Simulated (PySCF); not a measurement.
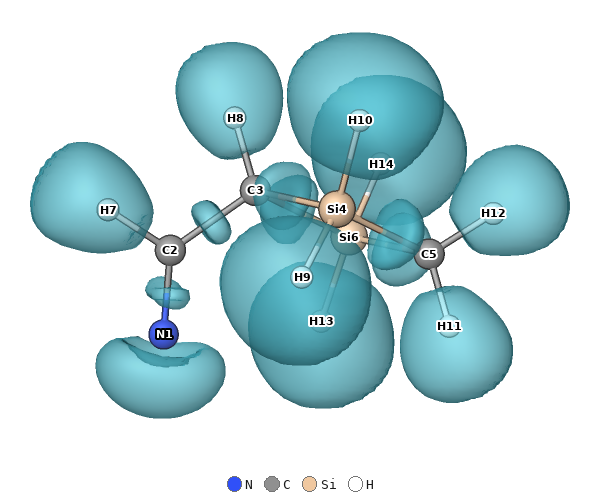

The picture shows: C3H8NSi2 (SMILES [N]=CC1[SiH2]C[SiH2]1) (doublet). Isosurface of the ELF at 0.85 (cyan), seen from one side. Core shells and regions of very low density are left out.

Geometry: GFN2-xTB.

Level of theory: UKS B3LYP, pcH-1 on C H N Si, non-relativistic, mean-field spin-orbit, GIAO (PySCF 2.14.0, density-fitted response routines).

The calculation's input:

```
{"job": {"kind": "epr", "basis": "pcH-1"}, "charge": 0, "multiplicity": 2}
N     -1.484920    -1.488506     1.519916
C     -1.555567    -1.269669     0.319232
C     -0.562398    -0.591795    -0.560823
Si    -0.534144     1.327292    -0.276325
C      1.276689     1.126571     0.309458
Si     1.263564    -0.775479     0.042377
H     -2.459053    -1.570439    -0.237065
H     -0.745914    -0.873760    -1.597513
H     -1.484033     1.784758     0.732267
H     -0.709166     2.062508    -1.532145
H      1.438531     1.423667     1.341815
H      2.007430     1.664509    -0.288168
H      1.402123    -1.588950     1.240843
H      2.146179    -1.231179    -1.036036
```

Run with:

```sh
OMP_NUM_THREADS=1 python probes_run.py task.json out
```

Q: What do the ELF domains correspond to?

A: The ELF exceeds this value in one region between bonded C–C atoms (shared pairs), one region between bonded C–N atoms (shared pairs), four regions between bonded C–Si atoms (shared pairs), eight regions around hydrogen nuclei and one lobe on N, pointing away from the bonds (non-bonding electrons).

Values along some short contacts:
C–N (1.22 Å): the ELF peaks at about 0.90 between the atoms; a multiple bond. C–C (1.49 Å): the ELF peaks at about 0.95 between the atoms: localised, covalent bonding.

Time and hardware: the PySCF run behind this (14 atoms in its input) needed 52 s (wall time) on one thread of Intel Xeon Platinum 8581C, with a peak memory of 0.91 GiB. The host was shared with other jobs, which can slow a run.
